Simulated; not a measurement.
# Lattice vibrations of Ir(100) film of 2 layers along high-symmetry lines

Ir(100) film of 2 layers as a slab 2 Å thick, a = 2.660 Å in the plane. The phonons were computed with PBE from force constants that density-functional perturbation theory gave on 4 × 4 × 1 wavevectors (a plane-wave cutoff of 420 eV and 12 × 12 × 1 k-points).

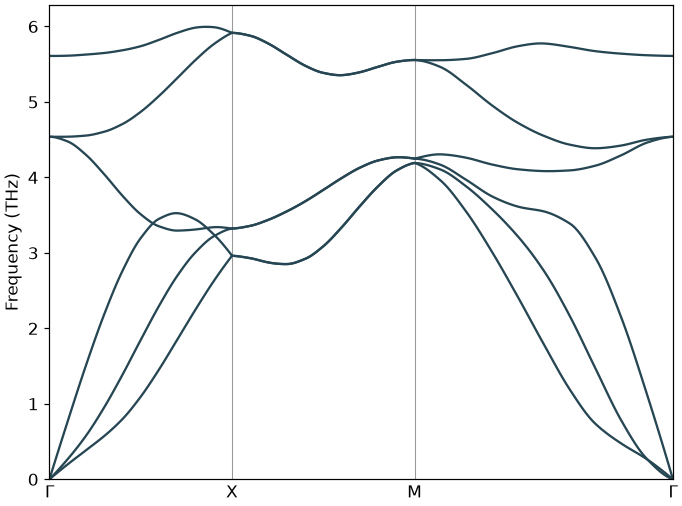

Six branches are drawn, three for each of the two atoms of the primitive cell. The highest frequency on these lines is 5.99 THz, between X and Γ, about 10 % of the way from X.

| point | frequencies (THz) |
| --- | --- |
| Γ | 0.00 (3×), 4.54 (2×), 5.61 |
| X | 2.96 (2×), 3.32 (2×), 5.91 (2×) |
| M | 4.19 (2×), 4.25 (2×), 5.56 (2×) |

Measured cost: 5.3 min on 4 threads of Arm Neoverse V1, shared host (DFPT phonons and electron-phonon coupling, PBE, Ir, 2 atoms, k-mesh 12×12×1, cutoff 420 eV, q-mesh 4×4×1, dense mesh 16×16×1).
